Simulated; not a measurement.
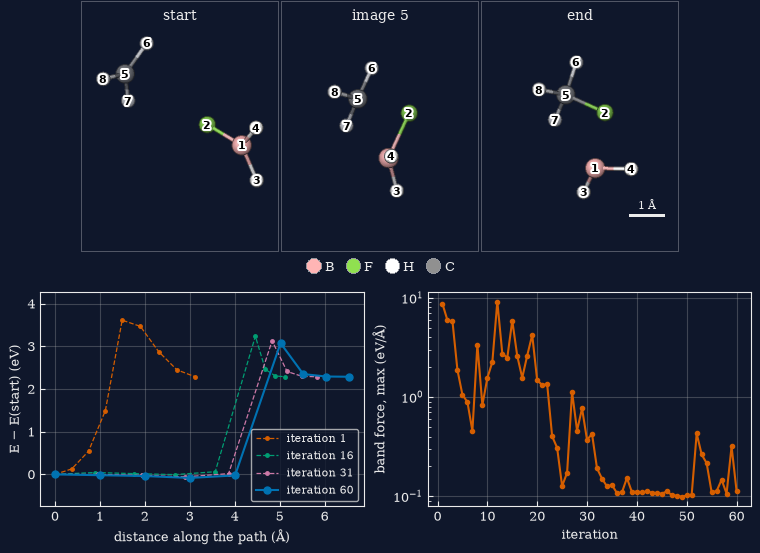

A search for the minimum-energy path of CH5BF (multiplicity 2), made up of BH2F and CH$_{3}$ by the nudged elastic band. Images are numbered from 0 (start) to 8 (end). The plot follows the band through its iterations. The picture is a ball-and-stick view, seen from a free direction.

The calculation used an electronic-structure code, UKS BHLYP-D4/6-31G*. Run with 7 movable images; climbing image; force threshold 0.05 eV/Å; iteration limit 60; starting path through a guess of the saddle point.

Q: Did the band converge, and can the barrier be trusted?

A: The result isn't final. The band hadn't converged when the run stopped after 60 iterations. The largest component of the band force went from 8.7 to 0.11 eV/Å. The barrier read from it is provisional, though the highest image hardly moved in the last two iterations. The first iteration put the highest image at 3.61 eV. The highest point, image 5, lies 3.08 eV above the start and 0.79 eV above the end; the end is at +2.29 eV relative to the start. Image 3 lies below both ends, at −0.08 eV, which may mean an intermediate minimum or an end that is no minimum.

Limits of the set-up: the start holds two separate molecules, 3.2 Å apart at their closest, whose relative position is a soft coordinate.

Time and hardware: the BHLYP-D4/6-31G* path search behind this (8 atoms in its input) lasted 17 min of wall time on one thread of Intel Xeon Platinum 8259CL (Skylake/Cascade Lake), with a peak memory of 0.15 GiB. Command: `dft run input.yaml --threads 1 --pin off --max-ram 2048MiB --backend cpu --events-out ev --progress --plain --runs-dir out`. The host was shared, so the time is rough. The program was a development build.
